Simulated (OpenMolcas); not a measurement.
# CH6AlNO (SMILES [CH3][Al]([NH2])[OH]), step by step

Aim: a single-point energy (HF/ANO-R0), then the energy (CASSCF(2,2)/ANO-R1), then an energy scan (CASPT2(2,2)/ANO-R1), then an energy scan (SC-NEVPT2(2,2)/ANO-R1), then an energy scan (MC-PDFT[tPBE](2,2)/ANO-R1) of CH6AlNO. 

The calculation is run with OpenMolcas 26.06.

### Step 1. The system as given

The species is CH6AlNO (10 atoms), meant as a singlet with charge 0. SMILES: `[CH3][Al]([NH2])[OH]`. Geometry: relaxed at PBE0-D4/def2-TZVP. This is one conformer, not always the lowest.

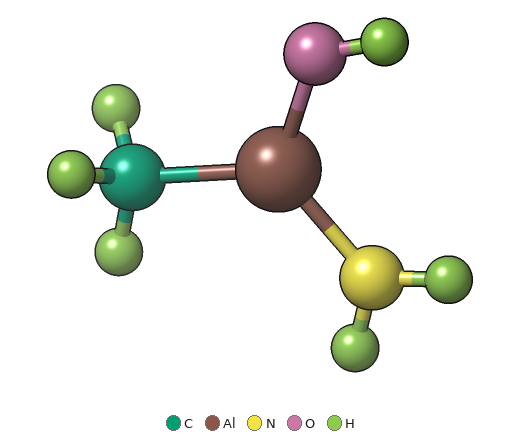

The structure, seen from a chosen angle (carbon teal, aluminium brown, nitrogen yellow, oxygen pink, hydrogen green).

### Step 2. A single-point energy at HF/ANO-R0 (sfX2C) (run 1)

input.xyz

```xyz
10

C     -1.256300     1.059400    -0.079900
Al     0.360100    -0.011800    -0.153900
N      0.497500    -1.553400     0.706800
O      1.665800     0.571500    -1.074400
H     -1.627800     1.276900    -1.085300
H     -1.064700     2.023600     0.399900
H     -2.058000     0.565600     0.474700
H     -0.239800    -1.950800     1.265800
H      1.301300    -2.159000     0.719500
H      2.504900     0.126700    -1.170100
```

step1.input

```
* CH6AlNO Hartree-Fock

&GATEWAY
 Coord = input.xyz
 Basis = ANO-R0
 Group = NoSym

&SEWARD

&SCF
 PrOrbitals = 0

&LOCALISATION
 Occupied
 Freeze
 Pipek-Mezey

&LOCALISATION
 FileOrb = $Project.LocOrb
 Virtual
 Pipek-Mezey
```

Run with:

```bash
export MOLCAS_MEM=1860
pymolcas step1.input > step1.log
```

The log of the run:

```text
--- Start Module: gateway ---
[...]
--- Stop Module: gateway /rc=_RC_ALL_IS_WELL_ ---
[...]
      Basis functions           30
[...]
       Convergence after  12 Iterations
[...]
::    Total SCF energy                               -412.5118500177
[...]
      Total spin, S                                     0.0000000000
[...]
      Total electronic charge=   40.000000
      Total            charge=   -0.000000
[...]
      Dipole Moment (debye):
      Origin of the operator (angstrom)=    0.3606   -0.0045   -0.1571
                   X=  1.3988E+00               Y= -1.7472E+00               Z=  4.3507E-01           Total=  2.2800E+00
      Quadrupole Moment (debye*angstrom):
[...]
--- Start Module: localisation ---
[...]
--- Stop Module: localisation /rc=_RC_ALL_IS_WELL_ ---
--- Start Module: localisation ---
[...]
--- Stop Module: localisation /rc=_RC_ALL_IS_WELL_ ---
[...]
```

It took 5.1 s on 1 thread of AMD EPYC 7R43 (Zen 3), shared host; peak memory 0.41 GiB.

### Step 3. A single-point energy at CASSCF(2,2)/ANO-R1 (sfX2C, RICD fitting) (run 2)

input.xyz is that of step 2.

step2.inp

```
&GATEWAY
Coord
input.xyz
Basis
ANO-R0
Group
NoSym
&SEWARD
&RASSCF
FileOrb
$CurrDir/step1.LocOrb
Alter
2
1 17 20
1 21 27
Spin
1
Nactel
2 0 0
Inactive
19
Ras2
2
OrbListing
Nothing
>>> COPY $Project.RunFile RUNFIL1
>>> COPY $Project.RasOrb INPORB
&GATEWAY
Coord
input.xyz
Basis
ANO-R1
Group
NoSym
RICD
&SEWARD
>>> COPY $Project.RunFile RUNFIL2
&EXPBAS
&RASSCF
FileOrb
$Project.ExpOrb
Spin
1
Nactel
2 0 0
Inactive
19
Ras2
2
OrbListing
Nothing
OrbAppear
Compact
```

Run with:

```bash
export MOLCAS_MEM=1860
pymolcas step2.inp > step2.log
```

The log of the run:

```text
--- Start Module: gateway ---
[...]
      Basis functions           30
[...]
      Number of active orbitals                  2
[...]
      Spin quantum number                      0.0
[...]
      Active orbitals                            2
[...]
      Number of CSFs                             3
[...]
      Number of root(s) required                 1
[...]
      Convergence after 11 iterations
[...]
      printout of CI-coefficients larger than  0.05 for root  1
      energy=    -412.521992
      conf/sym  11     Coeff  Weight
             1  20   0.99546 0.99093
             3  02  -0.09522 0.00907
      Natural orbitals and occupation numbers for root  1
      sym 1:   1.981868   0.018132
      ************************************************************************************************************************
      *                                                    Final results                                                     *
[...]
::    RASSCF root number  1 Total energy:   -412.52199165
[...]
      Basis functions           90
[...]
      Convergence after 12 iterations
[...]
      Natural orbitals and occupation numbers for root  1
      sym 1:   1.980844   0.019156
      ************************************************************************************************************************
      *                                                    Final results                                                     *
[...]
::    RASSCF root number  1 Total energy:   -413.27626752
[...]
      Total electronic charge=   40.000000
      Total            charge=   -0.000000
[...]
      Dipole Moment (debye):
      Origin of the operator (angstrom)=    0.3606   -0.0045   -0.1571
                   X=  1.9666E-01               Y= -1.6887E+00               Z=  9.3522E-01           Total=  1.9404E+00
      Quadrupole Moment (debye*angstrom):
[...]
```

It took 15 s on 1 thread of AMD EPYC 7R43 (Zen 3), shared host; peak memory 0.41 GiB.

### Step 4. The energy along one coordinate at CASPT2(2,2)/ANO-R1 (sfX2C, RICD fitting, ipea shift 0.25 Eh, pt2 variant SS) (run 3)

step3.input

```
>>> COPY $CurrDir/step2.RasOrb $Project.RasOrb
>>> ForEach K in (1, 2, 3, 4, 5, 6, 7, 8, 9)
&GATEWAY
Coord = $CurrDir/point$K.xyz
Basis = ANO-R1
Group = NoSym
RICD
&SEWARD
&RASSCF
FileOrb = $Project.RasOrb
Spin = 1
Nactel = 2 0 0
Inactive = 19
Ras2 = 2
OrbListing = Nothing
OrbAppear = Compact
&CASPT2
Imaginary = 0.2
Frozen = 8
>>> EndDo
```

Run with:

```bash
export MOLCAS_MEM=1860
pymolcas step3.input > step3.log
```

The log of the run:

```text
[...]
      Basis functions           90
[...]
      Number of active orbitals                  2
[...]
      Spin quantum number                      0.0
[...]
      Active orbitals                            2
[...]
      Number of CSFs                             3
[...]
      Number of root(s) required                 1
[...]
      Convergence after 13 iterations
[...]
      printout of CI-coefficients larger than  0.05 for root  1
      energy=    -413.257426
      conf/sym  11     Coeff  Weight
             1  20   0.99652 0.99305
             3  02  -0.08338 0.00695
      Natural orbitals and occupation numbers for root  1
      sym 1:   1.986095   0.013905
      ************************************************************************************************************************
      *                                                    Final results                                                     *
[...]
::    RASSCF root number  1 Total energy:   -413.25742606
[...]
::    CASPT2 Root  1     Total energy:   -413.82312781
[...]
      Convergence after 11 iterations
[...]
      Natural orbitals and occupation numbers for root  1
      sym 1:   1.980827   0.019173
      ************************************************************************************************************************
      *                                                    Final results                                                     *
[...]
      Convergence after 11 iterations
[...]
      Convergence after  9 iterations
[...]
      Convergence after  9 iterations
[...]
::    RASSCF root number  1 Total energy:   -413.15176379
[...]
::    CASPT2 Root  1     Total energy:   -413.69552717
[...]
      Convergence after  8 iterations
[...]
::    RASSCF root number  1 Total energy:   -413.15039360
[...]
      Reference weight:           0.85393
[...]
::    CASPT2 Root  1     Total energy:   -413.69346534
[...]
```

Run time: 85 s. Hardware: 1 thread of AMD EPYC 7R43 (Zen 3), shared host; peak memory 0.086 GiB.

The scan, from its lowest point:

```tsv
Al2–C1 (Å)	energy (kJ/mol)
1.746	43.1
1.941	0.0
2.135	17.8
2.426	87.6
2.814	192.2
3.299	291.6
3.881	353.3
4.657	378.1
5.822	383.5
```

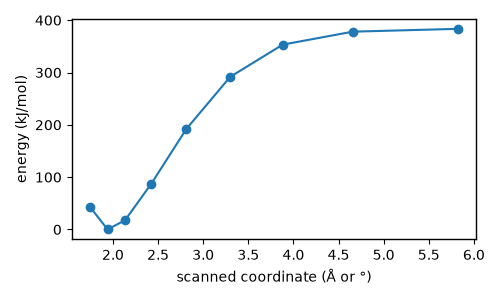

Energy along the scan.

### Step 5. The energy along one coordinate at SC-NEVPT2(2,2)/ANO-R1 (sfX2C, RICD fitting, pt2 variant SC-NEVPT2) (run 4)

step4.input

```
* CH6AlNO NEVPT2
>>> EXPORT MOLCAS_PRINT=2
>>> COPY $CurrDir/step2.RasOrb $Project.RasOrb
>>> ForEach K in (1, 2, 3, 4, 5, 6, 7, 8, 9)

&GATEWAY
 Coord
 $CurrDir/point$K.xyz
 Basis
 ANO-R1
 Group
 NoSym
 RICD

&SEWARD

&RASSCF
 FileOrb
 $Project.RasOrb
 Spin
 1
 Nactel
 2 0 0
 Inactive
 19
 Ras2
 2
 OrbListing
 Nothing
 OrbAppear
 Compact

&CASPT2
 SC-NEVPT2
 Frozen
 8
>>> EndDo
```

Run with:

```bash
export MOLCAS_MEM=1860
pymolcas step4.input > step4.log
```

The log of the run:

```text
--- Start Module: gateway ---
[...]
      Basis functions           90
[...]
      Number of active orbitals                  2
[...]
      Spin quantum number                      0.0
[...]
      Active orbitals                            2
[...]
      Number of CSFs                             3
[...]
      Number of root(s) required                 1
[...]
      Convergence after 13 iterations
[...]
      printout of CI-coefficients larger than  0.05 for root  1
      energy=    -413.257426
      conf/sym  11     Coeff  Weight
             1  20   0.99652 0.99305
             3  02  -0.08338 0.00695
      Natural orbitals and occupation numbers for root  1
      sym 1:   1.986095   0.013905
      ************************************************************************************************************************
      *                                                    Final results                                                     *
[...]
::    RASSCF root number  1 Total energy:   -413.25742606
[...]
::    SC-NEVPT2 Root  1     Total energy:   -413.82024109
[...]
      Convergence after 11 iterations
[...]
      Natural orbitals and occupation numbers for root  1
      sym 1:   1.980827   0.019173
      ************************************************************************************************************************
      *                                                    Final results                                                     *
[...]
      Convergence after 11 iterations
[...]
      Convergence after  9 iterations
[...]
      Convergence after  9 iterations
[...]
::    RASSCF root number  1 Total energy:   -413.15176379
[...]
::    SC-NEVPT2 Root  1     Total energy:   -413.69297037
[...]
      Convergence after  8 iterations
[...]
::    RASSCF root number  1 Total energy:   -413.15039360
[...]
::    SC-NEVPT2 Root  1     Total energy:   -413.69095862
[...]
```

It took 78 s on 1 thread of AMD EPYC 7R43 (Zen 3), shared host; peak memory 0.086 GiB.

The scan, from its lowest point:

```tsv
Al2–C1 (Å)	energy (kJ/mol)
1.746	44.5
1.941	0.0
2.135	16.1
2.426	84.3
2.814	189.4
3.299	291.4
3.881	354.2
4.657	378.7
5.822	383.9
```

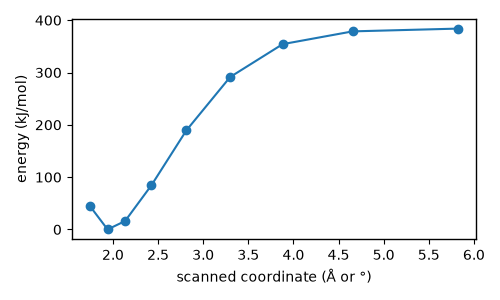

Energy along the scan.

### Step 6. The energy along one coordinate at MC-PDFT[tPBE](2,2)/ANO-R1 (sfX2C, RICD fitting) (run 5)

step5.input

```
* CH6AlNO MC-PDFT
>>> EXPORT MOLCAS_PRINT=2
>>> COPY $CurrDir/step2.RasOrb $Project.RasOrb
>>> ForEach K in (1, 2, 3, 4, 5, 6, 7, 8, 9)

&GATEWAY
 COORD=$CurrDir/point$K.xyz
 BASIS=ANO-R1
 GROUP=NoSym
 RICD

&SEWARD

&RASSCF
 FILEORB=$Project.RasOrb
 SPIN=1
 NACTEL=2 0 0
 INACTIVE=19
 RAS2=2
 ORBLISTING=Nothing
 ORBAPPEAR=Compact

&MCPDFT
 KSDFT=T:PBE
>>> EndDo
```

Run with:

```bash
export MOLCAS_MEM=1860
pymolcas step5.input > step5.log
```

The log of the run:

```text
--- Start Module: gateway ---
[...]
      Basis functions           90
[...]
      Number of active orbitals                  2
[...]
      Spin quantum number                      0.0
[...]
      Active orbitals                            2
[...]
      Number of CSFs                             3
[...]
      Number of root(s) required                 1
[...]
      Convergence after 13 iterations
[...]
      printout of CI-coefficients larger than  0.05 for root  1
      energy=    -413.257426
      conf/sym  11     Coeff  Weight
             1  20   0.99652 0.99305
             3  02  -0.08338 0.00695
      Natural orbitals and occupation numbers for root  1
      sym 1:   1.986095   0.013905
      ************************************************************************************************************************
      *                                                    Final results                                                     *
[...]
::    RASSCF root number  1 Total energy:   -413.25742606
[...]
::    MCPDFT root number  1 Total energy:   -414.40599504
[...]
      Convergence after 11 iterations
[...]
      Natural orbitals and occupation numbers for root  1
      sym 1:   1.980827   0.019173
      ************************************************************************************************************************
      *                                                    Final results                                                     *
[...]
      Convergence after 11 iterations
[...]
      Convergence after  9 iterations
[...]
      Convergence after  9 iterations
[...]
::    RASSCF root number  1 Total energy:   -413.15176379
[...]
::    MCPDFT root number  1 Total energy:   -414.26713111
[...]
      Convergence after  8 iterations
[...]
::    RASSCF root number  1 Total energy:   -413.15039360
[...]
::    MCPDFT root number  1 Total energy:   -414.26533245
[...]
```

It took 91 s on 1 thread of AMD EPYC 7R43 (Zen 3), shared host; peak memory 0.086 GiB.

The scan, from its lowest point:

```tsv
Al2–C1 (Å)	energy (kJ/mol)
1.746	40.2
1.941	0.0
2.135	18.8
2.426	89.5
2.814	197.3
3.299	305.6
3.881	376.8
4.657	404.7
5.822	409.5
```

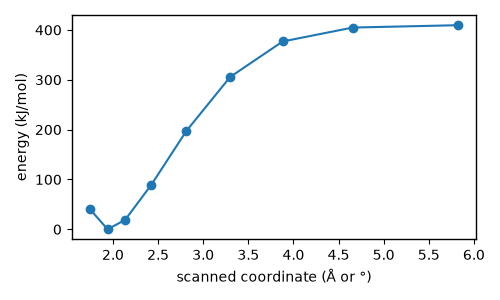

Energy along the scan.

### Step 7. Outcome

| quantity | value |
| --- | --- |
| run 1, HF/ANO-R0: total energy | -412.51185 Eh |
| run 1, HF/ANO-R0: dipole moment | 2.28 D |
| run 1, HF/ANO-R0: HOMO energy | -10.92 eV |
| run 1, HF/ANO-R0: LUMO energy | 3.98 eV |
| run 1, HF/ANO-R0: HOMO–LUMO gap | 14.89 eV |
| run 2, CASSCF(2,2)/ANO-R1: total energy | -413.27627 Eh |
| run 2, CASSCF(2,2)/ANO-R1: dipole moment (CASSCF density) | 1.94 D |
| run 3, CASPT2(2,2)/ANO-R1: lowest energy of the scan | -413.83954 Eh |
| run 4, SC-NEVPT2(2,2)/ANO-R1: lowest energy of the scan | -413.83719 Eh |
| run 5, MC-PDFT[tPBE](2,2)/ANO-R1: lowest energy of the scan | -414.42129 Eh |

What this shows: Mulliken charges (run 1, HF/ANO-R0) run from -1.10 on C1 to +1.14 on Al2; they depend strongly on the basis.
